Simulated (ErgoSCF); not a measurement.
# UCAM-B3LYP/STO-3G run of [S3]−

What is the energy difference between two shapes of [S3]− at UCAM-B3LYP/STO-3G? 

The results are computed with ErgoSCF 3.8.

8 further runs of the same task are left out: 4 that didn't finish, 4 set aside as unsound or not needed.

## (1) Starting point

[S3]−: 3 atoms, total charge -1, spin state doublet. Geometry: relaxed at GFN2-xTB.

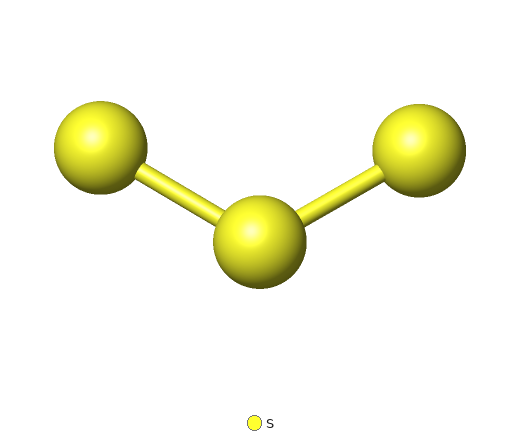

The structure, seen from a chosen angle (sulfur yellow).

## (2) The energy at UCAM-B3LYP/STO-3G

Contents of ergo.in:

```
set_nthreads(1)
molecule_inline Angstrom
S     -1.117260     0.295410     1.265730
S      0.397110     0.584890     0.015760
S      0.720140    -0.880310    -1.281490
EOF
scf.output_mulliken_pop = 1
charge = -1
scf.max_number_of_iterations = 80
basis = "STO-3G"
XC.type = "LMG"
scf.use_diagonalization = 1
spin_polarization = 1
scf.convergence_threshold = 1e-06
tmpdir = "."
run "Camb3lyp"
```

The run is started by

```console
$ ergo ergo.in
```

Output:

```text
[...]
INSC SCF_general constructor, number of basis functions: 27
[...]
INSC Energy   1 =      -1183.53645758639
[...]
INDE E_LUMO =          0.34184307211
[...]
INSC Energy  11 =      -1181.12777435572  ( diff     -0.000000000187356 )
[...]
RESC CONVERGED after  11 iterations.
RESC FINAL ENERGY:      -1181.12777435572
RESC FINAL <S2> =          0.75018409565
[...]
INSC SCF: dipole_moment_x [atomic units] =       0.22944704
INSC SCF: dipole_moment_y [atomic units] =       0.33646343
INSC SCF: dipole_moment_z [atomic units] =       0.00810872
[...]
```

Run time: 5.4 s. Hardware: 1 thread of Intel Xeon at 2.50GHz (Skylake/Cascade Lake), shared host; peak memory 0.27 GiB.

## (3) The distorted shape, same level

Contents of job.ego:

```
set_nthreads(1)
XC.type = "LMG"
basis = "STO-3G"
scf.use_diagonalization = 1
scf.max_number_of_iterations = 80
scf.convergence_threshold = 1e-06
tmpdir = "."
charge = -1
spin_polarization = 1
scf.output_mulliken_pop = 1
molecule_inline Angstrom
S     -1.184515     0.303255     1.338651
S      0.360940     0.682171     0.029511
S      0.731552    -0.935933    -1.168688
EOF
run "Camb3lyp"
```

The run is started by

```console
$ ergo < job.ego
```

Output:

```text
[...]
INSC SCF_general constructor, number of basis functions: 27
[...]
INSC Energy   1 =      -1183.38587693329
[...]
INDE E_LUMO =          0.33029005891
[...]
INSC Energy  12 =      -1181.13125366330  ( diff     -0.000000000388582 )
[...]
RESC CONVERGED after  12 iterations.
RESC FINAL ENERGY:      -1181.13125366330
RESC FINAL <S2> =          0.75016182031
[...]
INSC SCF: dipole_moment_x [atomic units] =       0.28666022
INSC SCF: dipole_moment_y [atomic units] =       0.34121660
INSC SCF: dipole_moment_z [atomic units] =      -0.15570385
[...]
```

It took 4.5 s on 1 thread of Intel Xeon at 2.50GHz (Skylake/Cascade Lake), shared host; peak memory 0.27 GiB.

## (4) Summary of results

Level: UCAM-B3LYP/STO-3G.

| quantity | value |
| --- | --- |
| first shape: total energy | -1181.12777 Eh |
| first shape: ⟨S²⟩ | 0.750 |
| distorted shape: total energy | -1181.13125 Eh |
| distorted shape: ⟨S²⟩ | 0.750 |
| energy change with the atoms displaced | -0.095 eV |

**Reading.** With the atoms displaced the energy falls by 0.09 eV (9.1 kJ/mol). The first shape isn't relaxed at this level, so the change isn't measured from a minimum. The minimal basis adds a large error of its own.
